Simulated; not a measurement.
## AlGaN2: single-point calculation

AlGaN2 (4 atoms in the cell), computed with DFT, PBE, plane waves, PAW.

The structure was built on a prototype by a generator; it need not be a known phase. The run did not end well. The geometry comes from this level: r2SCAN.

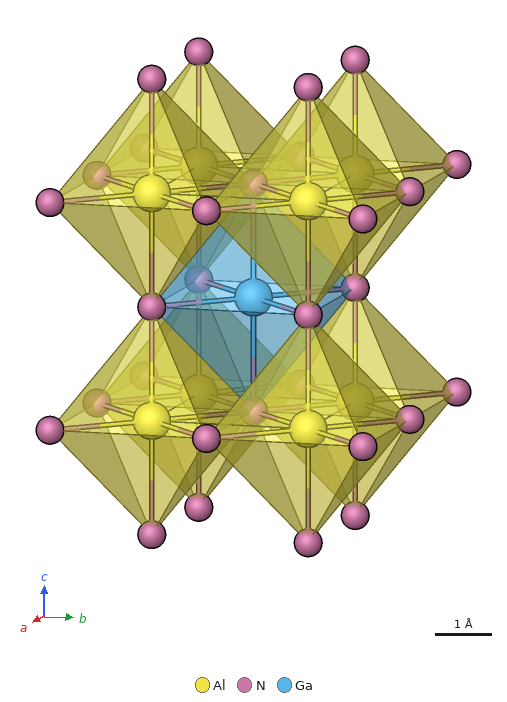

**Figure 1.** The input geometry (polyhedral view of the cell of the calculation, seen slightly off an axis; polyhedra are completed across the faces of the cell). An atom can appear more than once, as a periodic image.

Outcome

- outcome: ended with an error
- space group (tolerance 0.01 Å): P4/mmm (123)
- electrons treated: 26
- free energy: −5090.6258 eV
- Fermi energy: 12.366 eV
- gap on the k-point mesh: 1.16 eV
- hardware: 4 threads of Arm Neoverse V2, 24 GiB of memory available, shared host
- wall time: 1.1 s (CPU time 2.2 s)
- peak memory: 0.28 GiB

What went wrong

Some settings of this run were drawn to be unusual or wrong. The run ended with an error: “optics analysis refused: output.optics.scissors = -4.2 eV cannot be applied: the least direct gap is 2.304410 eV, at k = (0.000000, 0.000000, 0.000000) in fractional coordinates (k-point 0, solve channel 0, both counted from 0), and the shift would move that transition to zero photon energy or below …” Notes on the run: an analysis step after the SCF failed.

Input file
```yaml
crystal:
  lattice:
    - [2.9225650159, 0.0, 0.0]
    - [0.0, 2.9225650159, 0.0]
    - [0.0, 0.0, 4.1372293906]
  atoms:
    - { symbol: Al, position: [0.0, 0.0, 0.0] }
    - { symbol: "N", position: [0.0, 0.0, 0.5] }
    - { symbol: Ga, position: [0.5, 0.5, 0.5] }
    - { symbol: "N", position: [0.5, 0.5, 0.0] }
kpoints:
  mp_grid: { grid: [4, 4, 4] }
hamiltonian:
  xc: pbe
scf:
  occupations: { method: fixed }
output:
  optics:
    e_range: [0, 10]
    de: 0.2
    sigma: 0.25
    scissors: -4.2
    scheme: gaussian
    bands: { spectra_wanted_up_to: 10 }
```

Run as:
```bash
dft run input.yaml --threads 4 --pin off --max-ram 3686MiB --backend cpu --events-out ev --progress --plain --runs-dir out
```

Output
```
Engine: dft, aarch64-unknown-linux-gnu
Pseudopotentials: kind: paw
Pseudopotential: Al, paw, valence charge 3, recommended cutoff 420 eV (normal), Al.paw
Pseudopotential: N, paw, valence charge 5, recommended cutoff 420 eV (normal), N.paw
Pseudopotential: Ga, paw, valence charge 13, recommended cutoff 420 eV (normal), Ga.paw
Functional definition: PBE
  parameter kappa = 0.804
  parameter beta = 0.06672455060314922
  exchange = pbe_x(kappa = kappa, mu = beta*pi^2/3)
  correlation = pbe_c(beta = beta)
Crystal: 4 atoms, lattice volume = 35.338 Å³
Basis set: ecut = 420 eV, 673 PW (Γ)
Bands: 17, of which v1, the nominal top of the filled ones, is band 13 counted from 1 (12 counted from 0)
Symmetry: 16 space group operations
Space group: P4/mmm (ITA 123), of the structure as read, at distance tolerance 3.3e-5 Å
k-points: 18 of 64
Non-local potential: Al, projectors of the file, l = 0: 2, l = 1: 2, l = 2: 1
Non-local potential: N, projectors of the file, l = 0: 2, l = 1: 2, l = 2: 1
Non-local potential: Ga, projectors of the file, l = 0: 2, l = 1: 2, l = 2: 3, l = 3: 1
PAW form: soft (Blöchl's): semilocal exchange-correlation on the pseudo side does not see the compensation charge
PAW one-centre angular grid: Al, 110 points (default); XC on 64 Gauss nodes
PAW one-centre angular grid: N, 110 points (default); XC on 64 Gauss nodes
PAW one-centre angular grid: Ga, 590 points (default); XC on 64 Gauss nodes
Initial density: superposition of atomic densities (neutral atoms: chi_scale 0, normalization atom), corrected by the library's trained network
Initial wavefunctions: pseudopotential atomic-orbital guess
Functional: x = pbe(κ = 0.804, μ = 0.2195149727645171), c = pbe(β = 0.06672455060314922)
SCF iter   1: F=—  HF=-5090.626011 eV  |F-HF|=—  |Δ(HF+E_count)|=         —  Δρ=2.99e-3  dr2=1.90e-3  ethr=1.77e-3  ⟨swp⟩=4.6  Hψ=1307  notcnv=0  defer=23
preconditioner: auto → none  [insulator: Δε(μ)=1.173 eV  Ē_g=16.621 eV  n_scr=6 (ndim 8)  ℏωp=31.9 eV  f_vac=0.000  ε∞_Penn≈4.7]
SCF iter   2: F=—  HF=-5090.625803 eV  |F-HF|=—  |Δ(HF+E_count)|=   2.08e-4  Δρ=1.80e-3  dr2=6.16e-4  ethr=7.30e-6  ⟨swp⟩=2.1  Hψ=663  notcnv=0  defer=36
SCF iter   3: F=—  HF=-5090.625794 eV  |F-HF|=—  |Δ(HF+E_count)|=   8.62e-6  Δρ=8.41e-4  dr2=1.69e-4  ethr=2.37e-6  ⟨swp⟩=2.1  Hψ=494  notcnv=0  defer=27
SCF iter   4: F=—  HF=-5090.625800 eV  |F-HF|=—  |Δ(HF+E_count)|=   6.17e-6  Δρ=2.98e-4  dr2=2.09e-5  ethr=6.50e-7  ⟨swp⟩=2.1  Hψ=404  notcnv=0  defer=10
SCF iter   5: F=—  HF=-5090.625798 eV  |F-HF|=—  |Δ(HF+E_count)|=   2.08e-6  Δρ=5.24e-5  dr2=4.86e-7  ethr=8.05e-8  ⟨swp⟩=2.1  Hψ=438  notcnv=0  defer=1
SCF iter   6: F=—  HF=-5090.625797 eV  |F-HF|=—  |Δ(HF+E_count)|=   1.65e-6  Δρ=7.81e-6  dr2=8.89e-9  ethr=1.87e-9  ⟨swp⟩=2.6  Hψ=543  notcnv=0  defer=1
SCF iter   7: F=—  HF=-5090.625797 eV  |F-HF|=—  |Δ(HF+E_count)|=   9.33e-9  Δρ=3.32e-6  dr2=1.98e-9  ethr=3.42e-11  ⟨swp⟩=2.1  Hψ=533  notcnv=0  defer=1
SCF iter   8: F=—  HF=-5090.625797 eV  |F-HF|=—  |Δ(HF+E_count)|=  2.70e-10  Δρ=6.30e-7  dr2=4.42e-11  ethr=7.62e-12  ⟨swp⟩=2.0  Hψ=521  notcnv=0  defer=1
SCF iter   9: F=-5090.625797 eV  HF=-5090.625797 eV  |F-HF|=9.09e-13  |Δ(HF+E_count)|=  2.27e-11  Δρ=1.08e-7  dr2=1.11e-12  ethr=1.00e-12  ⟨swp⟩=4.3  Hψ=1087  notcnv=0
SCF 1 converged in 9 iterations: F = -5090.625797 eV  dr2 = 1.11e-12
  greatest PAW one-centre occupation: 0.997 electrons in one spin orbital (limit 2), on the Ga atom at site 2 (counted from 0), in its partial waves of l = 2
```

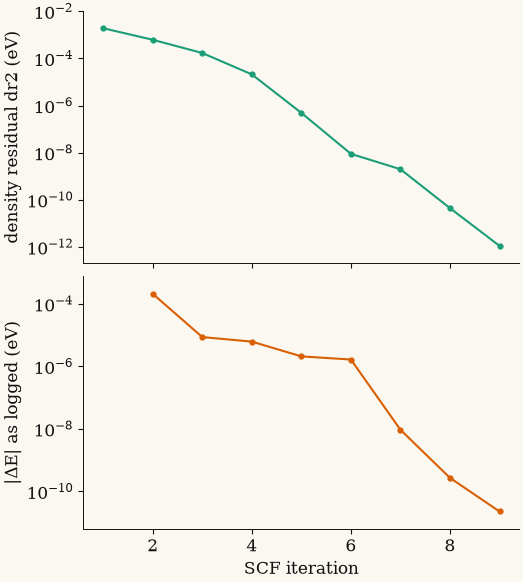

**Figure 2.** Convergence of the self-consistent field: density residual dr2 and size of the energy change against the SCF iteration. The residual falls at every step. The field converged; the run failed or was cut off later.

```
NSCF: frozen V_eff on 18 k-points
WARN: output.optics: the band pass at 29 bands failed: optics analysis refused: output.optics.scissors = -4.2 eV cannot be applied: the least direct gap is 2.304410 eV, at k = (0.000000, 0.000000, 0.000000) in fractional coordinates (k-point 0, solve channel 0, both counted from 0), and the shift would move that transition to zero photon energy or below. Give a shift above -2.304410 eV, or none. The run goes on with spectra that are summed over 17 bands without it; where that sum gives spectra that were to be completed, the notice optics_band_completion says what they give
WARN: output.optics: not made: optics analysis refused: output.optics.scissors = -4.2 eV cannot be applied: the least direct gap is 2.304410 eV, at k = (0.000000, 0.000000, 0.000000) in fractional coordinates (k-point 0, solve channel 0, both counted from 0), and the shift would move that transition to zero photon energy or below. Give a shift above -2.304410 eV, or none. The run goes on to what it still can, and will not end as completed
SCF converged after 9 iterations
Free energy (F): -5090.625797 eV
Harris-Foulkes:  -5090.625797 eV  (|F-HF|=9.09e-13)
Internal energy: -5090.625797 eV  (E = F + TS)
E sigma→0 (E₀):  -5090.625797 eV
Fermi energy:    12.365972 eV
--- Per-component energies (eV) ---
  E_band       = 82.320908
  E_kinetic    = 411.493631
  E_local      = -2174.517765  (includes V_loc(G=0)·N_el)
  E_nonlocal   = 531.815915
  E_hartree    = 1012.444428
  E_xc         = -231.821066
  E_vxc        = -244.151308  (∫ρ·V_xc dr)
  E_paw        = -2719.086231  (= ΣΔE_a)
  E_vpaw       = -467.208463  (= ΣTr[D̂ρ^β])
  E_aug_tail   = 0.000038  (compensation charges beyond the density's cutoff)
  E_ewald      = -1920.954746
  E_smearing   = -0.000000  (= −TS)
  E_closure    = -0.000000  (closes the sum)
  Σ components = -5090.625797   (vs F -5090.625797, Δ=0.00e0)
--- Band table (eV; the first three rows and the last of 18) ---
  k-point 0: bands = ["-5.1165", "-2.9176", "-1.6661", "-1.3902", "-1.3902", "-1.3748", "0.7845", "5.0617", "9.4076", "9.4076", "12.0803", "12.0803", "12.0830", "14.3874", "16.7121", "18.6758", "25.2838"]
  k-point 1: bands = ["-4.7212", "-2.9919", "-1.6651", "-1.3997", "-1.3997", "-1.3746", "-0.4197", "6.4599", "9.7393", "9.7393", "10.7387", "11.6316", "11.6316", "15.6404", "18.0369", "19.0471", "23.8214"]
  k-point 2: bands = ["-3.9899", "-3.3417", "-1.6640", "-1.4092", "-1.4092", "-1.4043", "-1.3744", "8.4141", "8.8505", "10.4426", "10.4426", "10.8166", "10.8166", "17.8346", "19.0605", "19.6278", "22.2311"]
  k-point 17: bands = ["-3.1805", "-1.5551", "-1.5551", "-1.5438", "-1.2193", "-0.8414", "1.4659", "6.5371", "6.5371", "7.1145", "7.1145", "7.7752", "8.4269", "18.2124", "19.5877", "22.3834", "22.3834"]
Error: optics analysis refused: output.optics.scissors = -4.2 eV cannot be applied: the least direct gap is 2.304410 eV, at k = (0.000000, 0.000000, 0.000000) in fractional coordinates (k-point 0, solve channel 0, both counted from 0), and the shift would move that transition to zero photon energy or below. Give a shift above -2.304410 eV, or none
```
